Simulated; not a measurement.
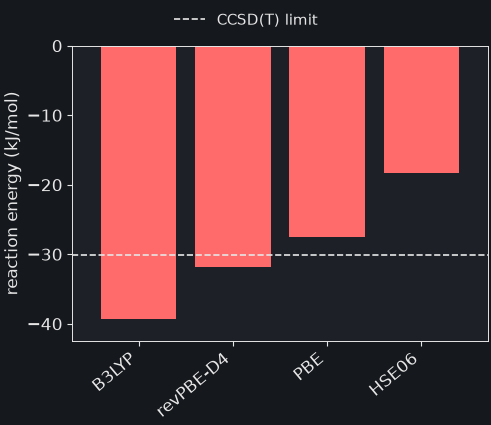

Electronic reaction energy of C₂H₇NSi (C1NC[SiH2]1) → C₂H₇NSi (CN(C)[SiH]) [singlet] (SMILES in brackets) at several levels (functionals in def2-TZVPP unless a basis is named), isolated molecules at PBE0-D4 triple-zeta geometries, minima by their frequencies, no zero-point or thermal terms. The line is frozen-core CCSD(T) at the basis limit (MP2 extrapolated from triple and quadruple zeta, plus CCSD(T) less MP2 in a smaller set). No dispersion term is added to B3LYP, PBE and HSE06. The limit lies 5.8 kJ/mol from CCSD(T)/def2-TZVPP, so the line itself is uncertain by a part of that.

**What range do the values span, the line included?**

From −39.3 kJ/mol (B3LYP) to −18.3 kJ/mol (HSE06).

**What do zero-point energy and temperature add?**

Zero-point change 6.9 kJ/mol; at 298.15 K and 1 bar the CCSD(T) limit plus thermal terms gives an enthalpy of reaction of −21.5 and a free energy of −25.5 kJ/mol (harmonic PBE0-D4 modes, ideal gas).
